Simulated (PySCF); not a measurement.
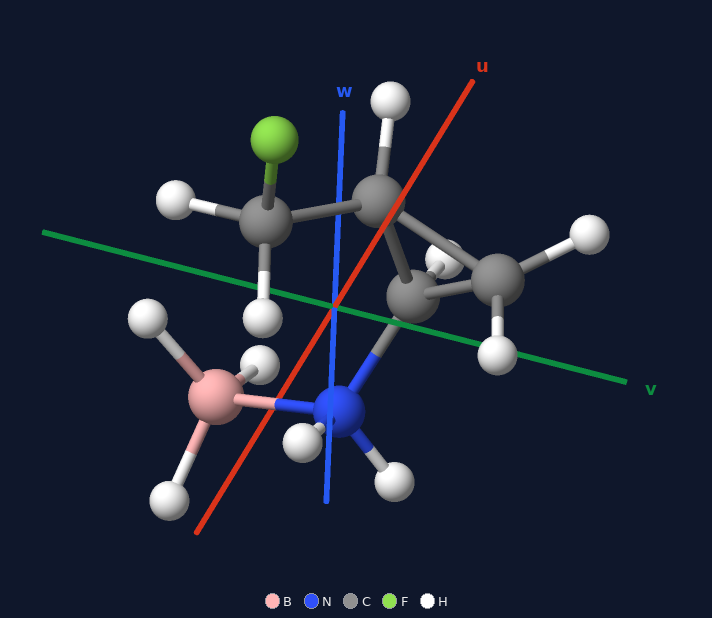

The lines u, v and w are the principal axes of the static dipole polarisability. Computed geometry: GFN2-xTB optimisation. No frequency run is at hand to confirm it as a minimum. Computed with CAM-B3LYP/def2-SVPD (PySCF 2.14.0).

### Along which axis is the molecule most polarisable, and along which least?

Most along u, least along w.

### Give the three principal values.

u 81.3, v 72.7, w 65.1 bohr³; mean 73.0, anisotropy 14.0 bohr³.

The geometry is semi-empirical. Around B such bond lengths and angles can be off by a tenth of an ångström or more and by several degrees, and values that hang on the shape move with them.

The TDDFT CAM-B3LYP/def2-SVPD run behind this (18 atoms in its input) took 92 s on one thread of Arm Neoverse N1, with a peak memory of 0.96 GiB. The host was shared, so the time is rough.
